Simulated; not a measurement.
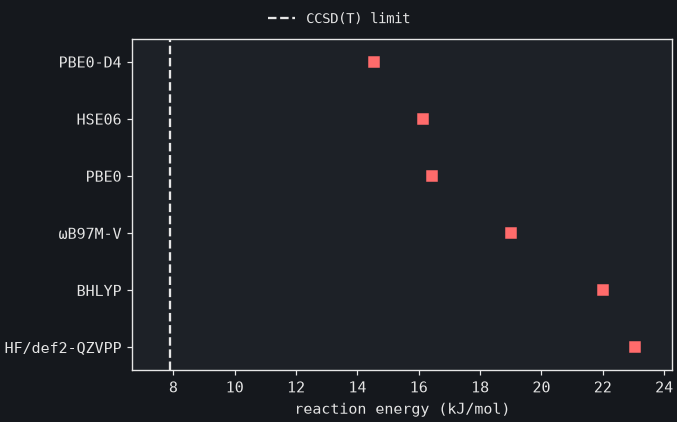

Electronic reaction energy of CH₄BClSi (ClB1C[SiH2]1) + HI (I) → CH₄BISi (IB1C[SiH2]1) + HCl (Cl) (SMILES in brackets) at several levels (functionals in def2-TZVPP unless a basis is named), isolated molecules at PBE0-D4 triple-zeta geometries, minima by their frequencies, no zero-point or thermal terms. The line is frozen-core CCSD(T) at the basis limit (MP2 extrapolated from triple and quadruple zeta, plus CCSD(T) less MP2 in a smaller set). No dispersion term is added to HSE06, PBE0 and BHLYP. Core potentials past Kr.

> What range do the values span, the line included?

From 7.9 kJ/mol (CCSD(T) limit) to 23.1 kJ/mol (HF/def2-QZVPP).

> What do zero-point energy and temperature add?

Zero-point change 2.1 kJ/mol; at 298.15 K and 1 bar the CCSD(T) limit plus thermal terms gives an enthalpy of reaction of 10.6 and a free energy of 10.6 kJ/mol (harmonic PBE0-D4 modes, ideal gas).

Known limits of this run: outer-core shells are correlated without core-valence functions, which makes the correlated values less sure; spin-orbit coupling is left out, and with I it can shift these values.
